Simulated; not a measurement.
# GaHO···NH3: what the fields show

Input file:

```
crystal:
  periodic: [false, false, false]
  atoms:
    - { symbol: Ga, position_ang: [-0.07217, 0.276857, -1.211503] }
    - { symbol: "N", position_ang: [1.240756, -0.027277, 1.602627] }
    - { symbol: H, position_ang: [1.164291, 0.649783, 2.363138] }
    - { symbol: H, position_ang: [1.824405, -0.793239, 1.94217] }
    - { symbol: H, position_ang: [1.781745, 0.438589, 0.850255] }
    - { symbol: O, position_ang: [-1.685194, -0.488945, -0.927366] }
    - { symbol: H, position_ang: [-1.940733, -0.902467, -0.093121] }
basis:
  gaussian: { orbitals: def2-SVP }
hamiltonian:
  xc: pbe0
relax:
  f_tol: 0.03
  max_steps: 50
output:
  orbitals: {}
```

Run with:

```sh
dft run input.yaml --threads 1 --pin off --max-ram 2048MiB --backend cpu --events-out ev --progress --plain --runs-dir out
```

The fields are those of the run's last geometry, not of the input's.

Theory: RKS PBE0/def2-SVP.

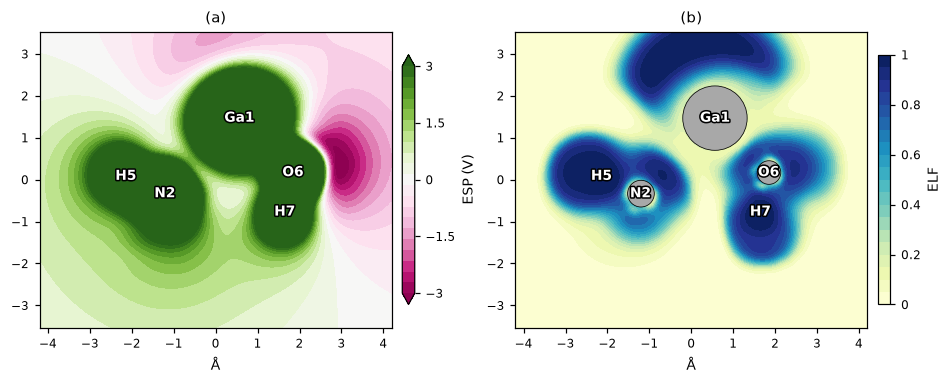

Figure 1. (a) molecular electrostatic potential; (b) ELF on the plane of atoms Ga1, O6 and H7. Grey discs cover the atomic cores in the ELF map.

Interpret the plot.

- Atoms in the plane: Ga, N, H and O.
- Ga1···N2 (2.52 Å): the ELF peaks at about 0.95 in the valence shell of N, 0.7 Å from its nucleus, and is about 0.20 at the midpoint.
- Ga–O (1.83 Å): the ELF peaks at about 0.85 in the valence shell of O, 0.5 Å from its nucleus, and is about 0.20 at the midpoint.
- O–H (0.96 Å): the ELF climbs to about 1 towards the hydrogen, as it does in any bond to H: an ordinary covalent bond to hydrogen.
- N–H (1.02 Å): the ELF climbs to about 1 towards the hydrogen; a covalent bond by its length.
- The ELF also peaks beside O6, away from the bonds: lone-pair regions.
- Outside the dense part of the complex the potential is most negative (−3.3 V) near O6.

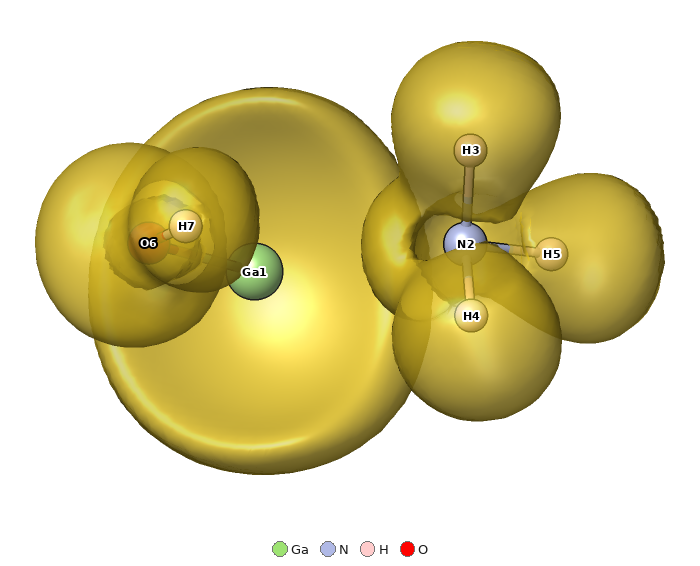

Figure 2. Isosurface of the ELF at 0.75 (yellow), seen from one side. Core shells and regions of very low density are left out.

Where are the electrons localised?

The surface consists of one lobe on Ga, pointing away from the bonds (lone pairs), one joined region spread over several atoms (H, N), in which their bonds and any lone pairs are merged and one joined region spread over several atoms (H, O), in which their bonds and any lone pairs are merged.

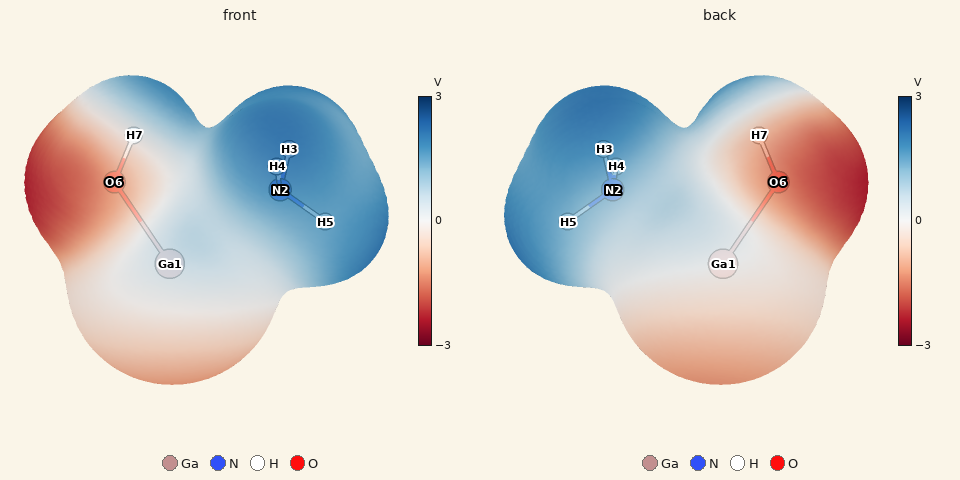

Figure 3. The molecular electrostatic potential painted on the density surface at 0.002 e/bohr³, seen from the front and from behind; red is negative and blue positive.

Describe the electrostatic potential map.

The most negative region (about −2.4 V) lies over O6, the most positive (about +2.2 V) over H3 and H4. O6 is a likely acceptor of a hydrogen bond.

The PBE0/def2-SVP relaxation behind this (7 atoms in its input) took 17 s on one thread of Intel Xeon 6975P-C (Granite Rapids), with a peak memory of 0.17 GiB. The host was shared with other jobs. The program was a development build.
